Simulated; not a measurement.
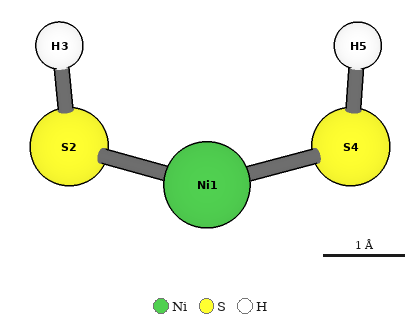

Figure 1. The input geometry of the first run (ball-and-stick view, seen on its broad side; atoms are numbered from 1 in the order of the input). Sticks mark near contacts. Bond lengths as drawn: H–S 1.35 Å and Ni–S 2.05 Å.

**What a change does: single-point calculation on NiH$_{2}$S$_{2}$**

System: NiH$_{2}$S$_{2}$ (Ni(SH)2).
Method of the first run: RKS PBE0-D4/def2-TZVP.

The geometry comes from this level: PBE0-D4/def2-TZVP. Text and figures count atoms from 1; the logs count them from 0 in places.

## The input, the first run
```yaml
crystal:
  periodic: [false, false, false]
  atoms:
    - {symbol: Ni, position_ang: [0.983869, -0.336610, -0.136125]}
    - {symbol: S, position_ang: [0.219767, -0.460102, 1.757785]}
    - {symbol: H, position_ang: [-0.149177, 0.834524, 1.845824]}
    - {symbol: S, position_ang: [-0.326673, -0.660124, -1.674055]}
    - {symbol: H, position_ang: [-0.727775, 0.622302, -1.793430]}
basis:
  gaussian: {orbitals: def2-TZVP, initial_orbitals: start.molden}
hamiltonian: {xc: pbe0, dispersion: d4}
scf: {omitted_lower_state_checks: [starts]}
output: {orbitals: {seedname: orbitals}}
```

Launched with:
```bash
dft run in.yaml --threads 4 --pin off --events-out ev --progress --plain --max-ram 3916MiB
```

Hardware: 4 threads of Arm Neoverse V2, 23 GiB of memory available, shared host.

## Output (the first run)
```
Functional definition: PBE0
  parameter a = 0.25
  parameter kappa = 0.804
  parameter beta = 0.06672455060314922
  exchange = (1 - a)*pbe_x(kappa = kappa, mu = beta*pi^2/3) + a*exact_x
  correlation = pbe_c(beta = beta)
these checks for a lower state are left out or cut short: starts
1168 factors; their error is unknown
mean field evaluation 1: about -62731.5460 eV, gradient 1.4e2 eV
mean field evaluation 2: about -62734.1272 eV, gradient 5.1e0 eV
mean field evaluation 4: about -62734.2842 eV, gradient 2.1e-3 eV
mean field -62734.42786383 eV, -2305.4477010733 hartree, gradient 6.8e-5 eV, S^2 0.000000; 0 other end points of the search recorded, 0 dependent functions left out
reference -62734.42788989 eV, -2305.4477020309 hartree; 31, 31 occupied and 100, 100 virtual orbitals, 1168 factors
Total energy: -62734.53774688 eV, -2305.4517392010 hartree
Checks for a lower state left out: starts
```

For the second run the input was changed thus:
```diff
-  gaussian: {orbitals: def2-TZVP, initial_orbitals: start.molden}
+  gaussian: {orbitals: def2-SVP, initial_orbitals: start.molden}
-scf: {omitted_lower_state_checks: [starts]}
```

Predict how the results change.

The total energy of the second run is 320.2 kcal/mol higher, which measures the change of basis and not a stability. The HOMO goes from −7.09 to −6.76 eV. The LUMO goes from −3.69 to −3.16 eV. The basis functions go from 131 to 77.

## Output (the second run)
```
Functional definition: PBE0
  parameter a = 0.25
  parameter kappa = 0.804
  parameter beta = 0.06672455060314922
  exchange = (1 - a)*pbe_x(kappa = kappa, mu = beta*pi^2/3) + a*exact_x
  correlation = pbe_c(beta = beta)
759 factors; integrals over basis functions are off by at most 1.2e-3 eV
mean field evaluation 1: about -62720.1266 eV, gradient 1.1e1 eV
mean field evaluation 2: about -62720.4541 eV, gradient 5.6e-1 eV
mean field evaluation 4: about -62720.5426 eV, gradient 4.2e-3 eV
mean field evaluation 8: about -62708.9819 eV, gradient 8.3e1 eV
mean field -62720.54261374 eV, -2304.9374275441 hartree, gradient 2.7e-5 eV, S^2 0.000000; 1 other end points of the search recorded, 0 dependent functions left out
reference -62720.54264645 eV, -2304.9374287464 hartree; 31, 31 occupied and 46, 46 virtual orbitals, 759 factors
Total energy: -62720.65250345 eV, -2304.9414659165 hartree
```

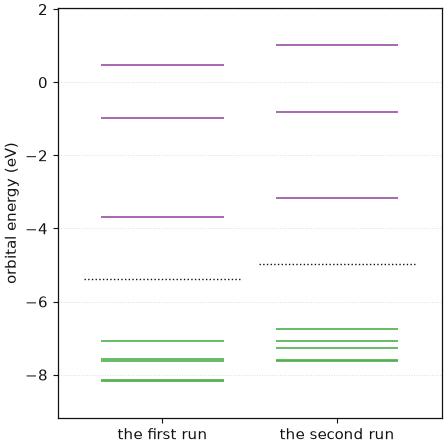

Figure 2. The five highest filled and three lowest empty orbital energies of the two runs; the dotted lines part filled from empty levels. The HOMO–LUMO gap is 3.40 eV in the first run and 3.60 eV in the second run.

## The two runs side by side

| quantity | the first run | the second run |
| --- | --- | --- |
| outcome | converged | converged |
| total energy (hartree) | −2305.451739 | −2304.941466 |
| HOMO (eV) | −7.09 | −6.76 |
| LUMO (eV) | −3.69 | −3.16 |
| basis functions | 131 | 77 |
| wall time (shared host) | 1.2 s | 0.8 s |
